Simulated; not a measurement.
**Single-point calculation of GdAg$_{2}$**

GdAg$_{2}$ (3 atoms in the cell), computed with DFT PBE, scalar-relativistic, plane waves, PAW, spin-polarised.

The structure was built on a prototype by a generator; it need not be a known phase. Figures and captions count atoms from 1; the log counts them from 0 in places.

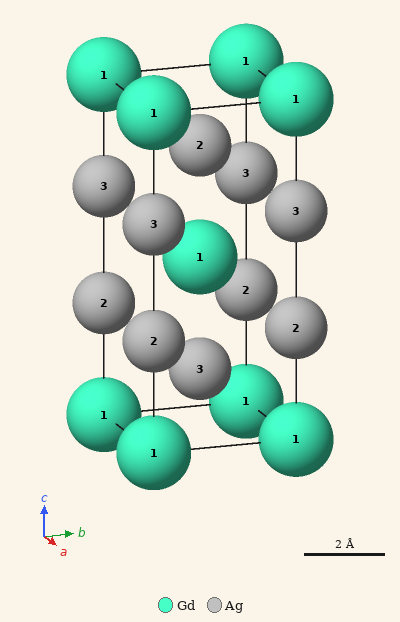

The input geometry (spheres-only view of the cell 2 times as large as that of the calculation, set on its symmetry axes, seen slightly off an axis; atoms are numbered from 1 in the order of the input).

**Input file**
```yaml
crystal:
  lattice:
    - [-1.8886907714, 1.8886907714, 4.41995]
    - [1.8886907714, -1.8886907714, 4.41995]
    - [1.8886907714, 1.8886907714, -4.41995]
  atoms:
    - { symbol: Gd, position: [0.0, 0.0, 0.0], spin: 7.67 }
    - { symbol: Ag, position: [0.3283608749, 0.3283608749, 0.0] }
    - { symbol: Ag, position: [0.6716391251, 0.6716391251, 0.0] }
basis:
  ecutwfc: 420
kpoints:
  mp_grid: { grid: [14, 14, 14] }
hamiltonian:
  xc: pbe
scf:
  occupations: { method: gaussian, width: 0.15 }
output:
  forces: true
  stress: true
  eigenvalues: true
  populations: true
magnetization:
  spin_polarized: true
```

Machine: 4 threads of Arm Neoverse V1, 24 GiB of memory available, shared host.

Run as:
```bash
dft run input.yaml --threads 4 --pin off --max-ram 10240MiB --backend cpu --events-out ev --progress --plain --runs-dir out
```

**The program's output**
```
Gd: projections on atomic orbitals take those of the free atom [Kr 4d10] 4f7 5s2 5p6 5d1 6s2, of charge +0.00 (hamiltonian.pseudopotentials.projection_atoms); the dataset's partial waves leave at most 2.5e-4 of an orbital's norm unspanned inside its sphere
Engine: dft, aarch64-unknown-linux-gnu
Pseudopotentials: kind: paw
Pseudopotential: Gd, paw, valence charge 18, recommended cutoff 420 eV (normal), Gd.paw
Pseudopotential: Ag, paw, valence charge 19, recommended cutoff 420 eV (normal), Ag.paw
Functional definition: PBE
  parameter kappa = 0.804
  parameter beta = 0.06672455060314922
  exchange = pbe_x(kappa = kappa, mu = beta*pi^2/3)
  correlation = pbe_c(beta = beta)
Crystal: 3 atoms, lattice volume = 63.067 Å³
Basis set: ecut = 420 eV, 1251 PW (Γ), exchange–correlation on 72×72×72 points (8 copies of the dense FFT grid, shifted against one another)
Bands: 39, of which v1, the nominal top of the filled ones, is band 28 counted from 1 (27 counted from 0)
Symmetry: 16 space group operations
Space group: I4/mmm (ITA 139), of the structure as read, at distance tolerance 4.0e-5 Å
Magnetic group: BNS 139.531 (UNI 1191), of the structure as read, at distance tolerance 4.0e-5 Å
k-points: 244 of 2744
Non-local potential: Gd, projectors of the file, l = 0: 3, l = 1: 2, l = 2: 2, l = 3: 3
Non-local potential: Ag, projectors of the file, l = 0: 3, l = 1: 2, l = 2: 2, l = 3: 1
PAW form: soft (Blöchl's): semilocal exchange-correlation on the pseudo side does not see the compensation charge
PAW one-centre angular grid: Gd, 590 points (default); XC on 64 Gauss nodes
PAW one-centre angular grid: Ag, 590 points (default); XC on 64 Gauss nodes
Initial density: superposition of atomic densities (chi_scale 0.1, normalization cell, long waves kept (reshape's long-wave potential 0.00 eV rms))
Starting moments: Σ|m| = 7.67 μB on 1 of 3 sites
Initial wavefunctions: pseudopotential atomic-orbital guess
Functional: x = pbe(κ = 0.804, μ = 0.2195149727645171), c = pbe(β = 0.06672455060314922)
SCF iter   1: F=—  HF=-24518.227136 eV  |F-HF|=—  |Δ(HF+E_count)|=         —  Δρ=8.43e-2 (↑8.43e-2 ↓8.14e-2)  dr2=2.46e1  dr2_m=5.53e-2  M=7.020 μB ∫|m|=7.110 μB  β_m=0.30  ethr=3.10e-3  ⟨swp⟩=5.3  Hψ=62597  notcnv=0
Mixer restart at iter 1: flushing history
preconditioner: auto → Kerker (q_TF=auto, 2.675 Å⁻¹)  [metal: Δε(μ)=0.009 eV  Ē_g=9.312 eV  σ=0.150 eV  W_gap=0.03  n_scr=14 (ndim 8)  ℏωp=28.8 eV  f_vac=0.000  D(μ)=4.04/eV (n_scr^D=36)]
spin=Collinear: Kerker preconditioning applied to the charge; magnetization (m = ρ↑ − ρ↓) channel mixes plain (no charge-response kernel on spin).
SCF iter   2: F=—  HF=-24514.638288 eV  |F-HF|=—  |Δ(HF+E_count)|=    3.59e0  Δρ=3.03e-2 (↑2.96e-2 ↓3.03e-2)  dr2=3.59e0  dr2_m=3.96e-2  M=7.002 μB ∫|m|=7.066 μB  β_m=0.37  ethr=3.10e-3  ⟨swp⟩=3.0  Hψ=41337  notcnv=0  defer=1042
SCF iter   3: F=—  HF=-24514.002092 eV  |F-HF|=—  |Δ(HF+E_count)|=   6.36e-1  Δρ=1.38e-2 (↑1.09e-2 ↓1.38e-2)  dr2=3.95e-1  dr2_m=2.58e-2  M=6.994 μB ∫|m|=7.040 μB  β_m=0.66  ethr=3.10e-3  ⟨swp⟩=2.2  Hψ=33485  notcnv=0  defer=1084
SCF iter   4: F=—  HF=-24514.042556 eV  |F-HF|=—  |Δ(HF+E_count)|=   4.05e-2  Δρ=1.04e-2 (↑5.13e-3 ↓1.04e-2)  dr2=1.46e-1  dr2_m=6.49e-3  M=7.036 μB ∫|m|=7.062 μB  β_m=0.63  ethr=7.06e-4  ⟨swp⟩=2.3  Hψ=33117  notcnv=0  defer=1100
SCF iter   5: F=—  HF=-24514.098524 eV  |F-HF|=—  |Δ(HF+E_count)|=   5.60e-2  Δρ=6.52e-3 (↑3.36e-3 ↓6.52e-3)  dr2=7.73e-2  dr2_m=5.33e-3  M=7.060 μB ∫|m|=7.085 μB  β_m=0.81  ethr=2.62e-4  ⟨swp⟩=2.5  Hψ=35938  notcnv=0  defer=1139
SCF iter   6: F=—  HF=-24514.115589 eV  |F-HF|=—  |Δ(HF+E_count)|=   1.71e-2  Δρ=4.24e-3 (↑4.24e-3 ↓4.09e-3)  dr2=5.26e-2  dr2_m=1.93e-5  M=7.134 μB ∫|m|=7.163 μB  β_m=0.87  ethr=1.38e-4  ⟨swp⟩=2.2  Hψ=33170  notcnv=0  defer=1140
SCF iter   7: F=—  HF=-24514.107016 eV  |F-HF|=—  |Δ(HF+E_count)|=   8.57e-3  Δρ=1.32e-3 (↑1.32e-3 ↓1.20e-3)  dr2=4.13e-3  dr2_m=7.52e-6  M=7.125 μB ∫|m|=7.153 μB  β_m=0.94  ethr=9.39e-5  ⟨swp⟩=2.0  Hψ=29000  notcnv=0  defer=1105
SCF iter   8: F=—  HF=-24514.106545 eV  |F-HF|=—  |Δ(HF+E_count)|=   4.71e-4  Δρ=1.24e-4 (↑1.24e-4 ↓1.16e-4)  dr2=4.49e-5  dr2_m=3.15e-7  M=7.118 μB ∫|m|=7.146 μB  β_m=0.97  ethr=7.38e-6  ⟨swp⟩=2.0  Hψ=27674  notcnv=0  defer=1105
SCF iter   9: F=—  HF=-24514.106549 eV  |F-HF|=—  |Δ(HF+E_count)|=   4.67e-6  Δρ=6.42e-5 (↑4.83e-5 ↓6.42e-5)  dr2=1.71e-5  dr2_m=1.57e-7  M=7.116 μB ∫|m|=7.145 μB  β_m=0.98  ethr=8.01e-8  ⟨swp⟩=2.3  Hψ=31693  notcnv=0  defer=1105
SCF iter  10: F=—  HF=-24514.106546 eV  |F-HF|=—  |Δ(HF+E_count)|=   3.32e-6  Δρ=1.27e-5 (↑1.04e-5 ↓1.27e-5)  dr2=3.38e-7  dr2_m=2.14e-8  M=7.116 μB ∫|m|=7.145 μB  β_m=0.99  ethr=3.05e-8  ⟨swp⟩=2.0  Hψ=28309  notcnv=0  defer=1105
SCF iter  11: F=—  HF=-24514.106546 eV  |F-HF|=—  |Δ(HF+E_count)|=   5.51e-8  Δρ=4.23e-6 (↑2.74e-6 ↓4.23e-6)  dr2=3.23e-8  dr2_m=1.51e-9  M=7.116 μB ∫|m|=7.145 μB  β_m=0.97  ethr=6.03e-10  ⟨swp⟩=2.0  Hψ=29821  notcnv=0  defer=1105
SCF iter  12: F=-24514.106546 eV  HF=-24514.106546 eV  |F-HF|=6.17e-9  |Δ(HF+E_count)|=   1.74e-9  Δρ=3.22e-6 (↑6.89e-7 ↓3.22e-6)  dr2=7.87e-9  dr2_m=1.37e-9  M=7.116 μB ∫|m|=7.145 μB  ethr=5.76e-11  ⟨swp⟩=9.1  Hψ=79017  notcnv=0
SCF 1 converged in 12 iterations: F = -24514.106546 eV  dr2 = 7.87e-9
  greatest PAW one-centre occupation: 1.001 electrons in one spin orbital (limit 2), on the Ag atom at site 2 (counted from 0), in its partial waves of l = 0
```

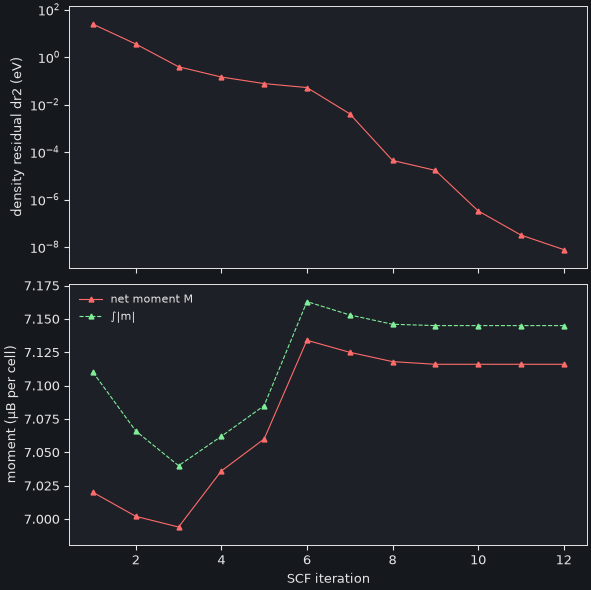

Convergence of the self-consistent field: density residual dr2 and magnetic moment against the SCF iteration. The residual falls at every step. The net moment goes from 7.0 to 7.1 μB per cell.

```
SCF converged after 12 iterations
Magnetization: 7.1164 μB (31.5582 up, 24.4418 down)
Absolute magnetization: 7.1473 μB (∫|ρ↑−ρ↓|, with the PAW one-centre terms)
Spin contamination: 0.0186 ħ² per cell (⟨S²⟩ above its minimum at these occupations)
Per-site moments (μB) at R_I (Å): [(6.955431311675549, 1.1973543854367605), (-0.0017589278715632183, 1.1973543854367605), (-0.0017589278715633592, 1.1973543854367605)]
Free energy (F): -24514.106546 eV
Harris-Foulkes:  -24514.106546 eV  (|F-HF|=6.17e-9)
Internal energy: -24514.089651 eV  (E = F + TS)
E sigma→0 (E₀):  -24514.098098 eV
Entropy (-TS):   -0.016895 eV (-5.632 meV/atom)
Fermi energy:    16.134854 eV
--- Per-component energies (eV) ---
  E_band       = -499.012238
  E_kinetic    = 1459.790705
  E_local      = -6666.962188  (includes V_loc(G=0)·N_el)
  E_nonlocal   = 445.802766
  E_hartree    = 2955.983687
  E_xc         = -605.339684
  E_vxc        = -725.833609  (∫ρ·V_xc dr)
  E_paw        = -14251.136026  (= ΣΔE_a)
  E_vpaw       = -923.775155  (= ΣTr[D̂ρ^β])
  E_aug_tail   = 0.000615  (compensation charges beyond the density's cutoff)
  E_ewald      = -7852.229526
  E_smearing   = -0.016895  (= −TS)
  E_closure    = 0.000000  (closes the sum)
  Σ components = -24514.106546   (vs F -24514.106546, Δ=0.00e0)
--- Forces (eV/Å), atoms counted from 1 ---
  atom   1  Gd    -0.00000000     0.00000000     0.00000000
  atom   2  Ag     0.00000000    -0.00000000     0.23950057
  atom   3  Ag    -0.00000000    -0.00000000    -0.23950057
  max |Σ_I F_I| component: 1.39e-17 eV/Å
--- Stress (GPa, compression-positive) ---
        3.517604       0.000000       0.000000
        0.000000       3.517604      -0.000000
        0.000000       0.000000      10.037752
  P = ⅓ Tr σ = 5.6910 GPa (56.910 kbar)
--- Band table (eV; the first three rows and the last of 488) ---
  k-point 0 ↑: bands = ["-76.4072", "-76.3998", "-39.9153", "-39.8772", "-39.8598", "-39.8598", "-39.8262", "-39.8262", "-29.0804", "-6.5803", "-6.4180", "-6.4180", "9.2498", "10.3693", "10.7099", "10.9660", "11.0782", "11.0882", "11.0882", "11.2965", "11.2965", "11.3278", "11.3497", "11.4775", "11.4775", "11.4813", "11.5599", "11.7228", "11.7228", "12.2301", "14.8964", "16.6080", "17.5157", "17.5157", "19.3688", "20.1048", "24.9814", "25.1871", "25.1871"]
  k-point 1 ↑: bands = ["-76.4071", "-76.3999", "-39.9152", "-39.8787", "-39.8601", "-39.8568", "-39.8280", "-39.8261", "-29.0792", "-6.5777", "-6.4308", "-6.4293", "9.3911", "10.4029", "10.6894", "10.9060", "11.0488", "11.0754", "11.1292", "11.1681", "11.2878", "11.3420", "11.4010", "11.4828", "11.4945", "11.5671", "11.5709", "11.6907", "11.7570", "12.1831", "15.0276", "16.6758", "17.3597", "17.3798", "19.7829", "19.8761", "24.4797", "24.4834", "25.0727"]
  k-point 2 ↑: bands = ["-76.4066", "-76.4003", "-39.9148", "-39.8814", "-39.8610", "-39.8499", "-39.8332", "-39.8258", "-29.0758", "-6.5708", "-6.4655", "-6.4608", "9.7617", "10.5010", "10.5853", "10.8952", "10.9159", "11.0517", "11.1619", "11.1814", "11.2711", "11.3391", "11.4173", "11.4865", "11.5289", "11.5818", "11.6197", "11.6841", "11.8247", "12.1186", "15.3637", "16.8947", "17.0009", "17.1552", "19.1865", "20.5645", "23.3744", "23.9080", "24.7014"]
  k-point 243 ↓: bands = ["-76.4094", "-76.4046", "-39.9078", "-39.8986", "-39.8645", "-39.8645", "-39.8268", "-39.8268", "-26.0083", "-4.4129", "-4.1578", "-4.1578", "10.1331", "10.1835", "10.8380", "10.8948", "10.9376", "10.9376", "11.5769", "11.5769", "11.7052", "11.9009", "12.0370", "12.9016", "16.5977", "16.5977", "16.6202", "16.6326", "16.6843", "16.6843", "16.7553", "17.4621", "19.7699", "20.2473", "20.2473", "20.9961", "20.9961", "21.0737", "26.5175"]
--- Löwdin populations: 3 sites ---
  site symbol       q [e]    m [muB]
     0     Gd     18.3140     7.1372
     1     Ag     18.6845    -0.0150
     2     Ag     18.6845    -0.0150
  spilling = 0.005661 (of n_electrons = 56.000000)
```

**File populations.tsv**
```
# site	symbol	l	j	q_up	q_dn
# orbitals = lowdin
# n_electrons = 56.000000
# spilling = 0.005661
# projection_atom_Gd: [Kr 4d10] 4f7 5s2 5p6 5d1 6s2
0	Gd	0_5S	-	0.986270	0.988688
0	Gd	0_6S	-	0.403808	0.374398
0	Gd	1_5P	-	2.994272	2.988319
0	Gd	2_5D	-	1.345060	1.111349
0	Gd	3_4F	-	6.996181	0.125684
1	Ag	0_4S	-	0.989970	0.989658
1	Ag	0_5S	-	0.487362	0.501850
1	Ag	1_4P	-	2.994982	2.994177
1	Ag	2_4D	-	4.862452	4.864039
2	Ag	0_4S	-	0.989970	0.989658
2	Ag	0_5S	-	0.487362	0.501850
2	Ag	1_4P	-	2.994982	2.994177
2	Ag	2_4D	-	4.862452	4.864039
```

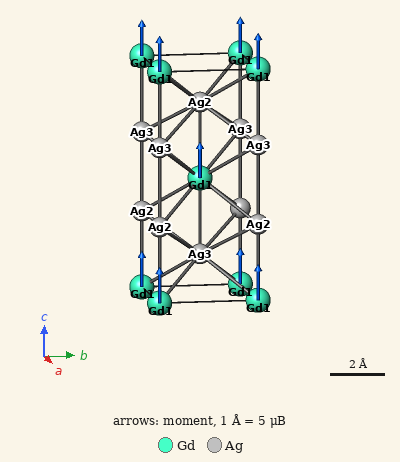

Magnetic moments of the sites as blue arrows (ball-and-stick view of the cell 2 times as large as that of the calculation, set on its symmetry axes, seen slightly off an axis; atoms are numbered from 1 in the order of the input); small moments hardly show. The run is collinear, so the axis drawn is arbitrary. Site moments: Gd1 (6.96 μB). They are counted near the atoms and needn't add up to the moment of the cell.

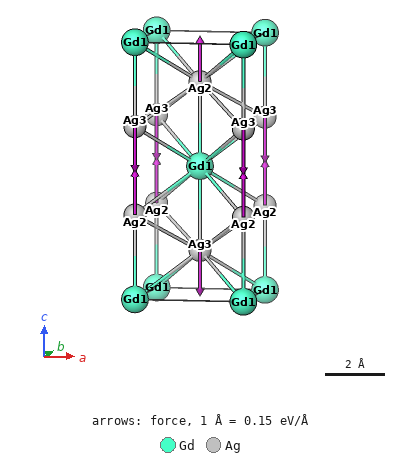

Forces on the atoms as pink arrows (ball-and-stick view of the cell 2 times as large as that of the calculation, set on its symmetry axes, seen at an oblique angle; atoms are numbered from 1 in the order of the input). The largest act on Ag2, Ag3 (0.24 eV/Å). The geometry is not a stationary point of this energy.

**Summary**

| quantity | value |
| --- | --- |
| outcome | converged |
| space group (tolerance 0.01 Å) | I4/mmm (139) |
| electrons treated | 56 |
| free energy | −24514.1065 eV |
| Fermi energy | 16.135 eV |
| gap on the k-point mesh | none (metallic) |
| net moment of the cell | 7.12 μB |
| integrated absolute moment | 7.15 μB |
| pressure | 5.69 GPa |
| largest force (length of the vector) | 0.240 eV/Å |
| wall time | 32 s (CPU time 2.1 min) |
| peak memory | 1 GiB |
